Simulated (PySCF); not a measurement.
NMR shielding calculation of C3H4O2

C3H4O2 (acrylic acid), SMILES C=CC(=O)O, computed with GIAO PBE0/pcSseg-1 NMR shielding, non-relativistic, gas phase (PySCF 2.14.0).

The geometry comes from this level: GFN2-xTB, MD frame at 11700 fs, 250 K. Figures and captions count atoms from 1; the log counts them from 0 in places.

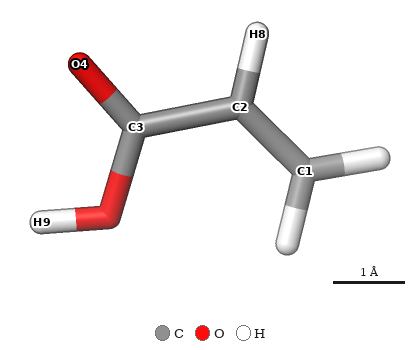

Figure 1. The structure as given in the input (stick view, seen at a tilt; atoms are numbered from 1 in the order of the input). Bond lengths as drawn: C–C 1.33 to 1.51 Å, C–H 1.06 to 1.07 Å, C–O 1.21 to 1.36 Å and H–O 0.96 Å.

## Input file
```
{"job": {"kind": "nmr", "xc": "PBE0", "basis": "pcSseg-1", "pop": false}, "charge": 0, "multiplicity": 1}
C      4.775674     0.869315    -1.885547
C      3.515473     0.544407    -2.171879
C      2.652107    -0.316588    -1.286371
O      1.548236    -0.652176    -1.646477
O      3.223456    -0.750724    -0.134314
H      5.192641     0.665437    -0.933295
H      5.472037     1.365312    -2.528055
H      3.103485     0.716600    -3.131612
H      2.599778    -1.295126     0.342929
```

The first line tells a small driver script what to run in PySCF; the rest is the geometry in Å.

Run as:
```bash
OMP_NUM_THREADS=1 python <driver script> task.json out
```

## Log
```
coarse grid: 7912 points
cycle   1  E = -266.6339606595  dE =  8.022e-01  |g| = 9.064e-01  |ddm| = 2.677e+00
cycle   2  E = -266.3047500285  dE =  3.292e-01  |g| = 1.613e+00  |ddm| = 1.725e+00
cycle   3  E = -266.7706925124  dE = -4.659e-01  |g| = 2.893e-01  |ddm| = 1.283e+00
cycle   4  E = -266.7857904405  dE = -1.510e-02  |g| = 7.522e-02  |ddm| = 2.270e-01
cycle   5  E = -266.7866493108  dE = -8.589e-04  |g| = 2.347e-02  |ddm| = 5.363e-02
cycle   6  E = -266.7867717749  dE = -1.225e-04  |g| = 6.851e-03  |ddm| = 2.071e-02
cycle   7  E = -266.7867820997  dE = -1.032e-05  |g| = 2.344e-03  |ddm| = 6.011e-03
cycle   8  E = -266.7867833524  dE = -1.253e-06  |g| = 4.793e-04  |ddm| = 1.684e-03
final grid: 77528 points
cycle   9  E = -266.8371462482  dE = -9.755e-06  |g| = 1.130e-02  |ddm| = 1.694e-02
cycle  10  E = -266.8371016135  dE =  4.463e-05  |g| = 1.921e-02  |ddm| = 1.956e-02
cycle  11  E = -266.8371692273  dE = -6.761e-05  |g| = 2.704e-03  |ddm| = 1.338e-02
cycle  12  E = -266.8371705776  dE = -1.350e-06  |g| = 3.138e-04  |ddm| = 1.726e-03
cycle  13  E = -266.8371705924  dE = -1.487e-08  |g| = 1.049e-04  |ddm| = 2.282e-04
cycle  14  E = -266.8371705949  dE = -2.421e-09  |g| = 3.061e-05  |ddm| = 9.723e-05
cycle  15  E = -266.8371705951  dE = -2.187e-10  |g| = 1.098e-05  |ddm| = 3.263e-05
```

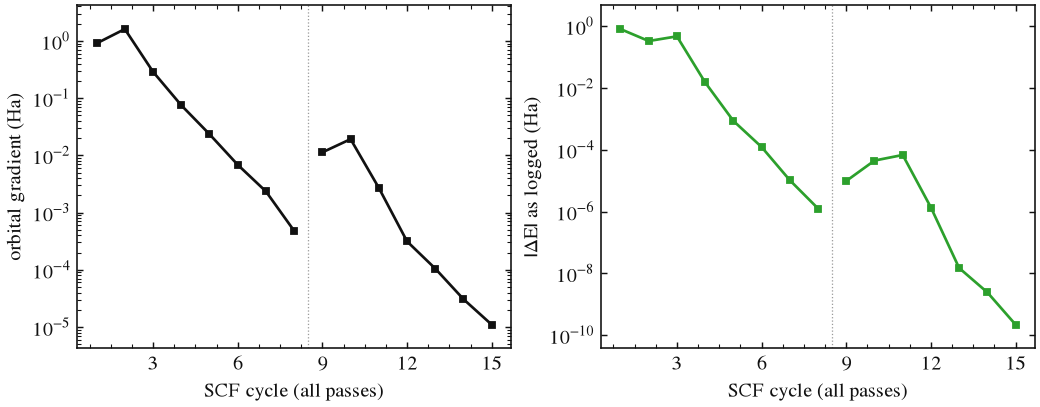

Figure 2. Convergence of the self-consistent field: orbital gradient and size of the energy change against the SCF cycle. The dotted line marks the change from a coarse to the final integration grid. The first 8 cycles use a coarse grid, the final grid takes over at cycle 9, and the field converges after 15 cycles in all.

```
converged SCF energy = -266.8371705951

GIAO shielding tensors (ppm)
atom      isotropic    diamagn.    paramagn.     s11        s22        s33       span
  0 C       46.481     248.838    -202.356    -77.733     41.390    175.787    253.520
  1 C       48.614     250.917    -202.303    -61.588     69.286    138.143    199.731
  2 C       14.220     251.845    -237.625    -90.323     57.755     75.227    165.550
  3 O     -129.895     407.877    -537.772   -378.117   -263.651    252.084    630.201
  4 O      141.374     394.545    -253.171    -18.632    173.759    268.995    287.627
  5 H       25.506      30.344      -4.838     22.187     24.898     29.434      7.247
  6 H       25.335      23.881       1.454     22.633     25.555     27.817      5.184
  7 H       25.703      29.215      -3.511     23.645     24.261     29.204      5.558
  8 H       25.995      36.760     -10.765     20.720     23.316     33.948     13.228
```

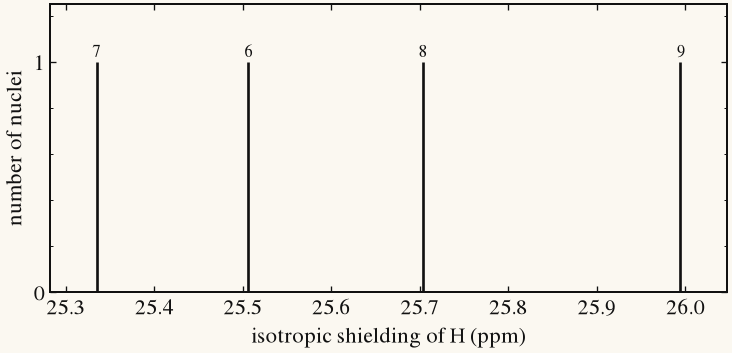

Figure 3. Isotropic shieldings of the hydrogen nuclei in this fixed geometry, labelled by atom number; shielding grows to the right, so chemical shift grows to the left. The least shielded is H7 (25.3 ppm), the most shielded H9 (26.0 ppm).

## Key numbers

```json
{"quantity": "outcome", "value": "converged"}
{"quantity": "total energy", "value": "−266.837171 hartree"}
{"quantity": "HOMO", "value": "−8.19 eV"}
{"quantity": "LUMO", "value": "−1.47 eV"}
{"quantity": "dipole moment", "value": "2.15 D"}
{"quantity": "isotropic shielding, C", "value": "14.2 to 48.6 ppm"}
{"quantity": "isotropic shielding, O", "value": "−129.9 to 141.4 ppm"}
{"quantity": "isotropic shielding, H", "value": "25.3 to 26.0 ppm"}
{"quantity": "hardware", "value": "1 CPU thread, shared host"}
{"quantity": "wall time", "value": "4.5 s"}
{"quantity": "peak memory", "value": "0.5 GiB"}
```

Hardware: one thread of Arm Neoverse V1. The machine was shared with other jobs.
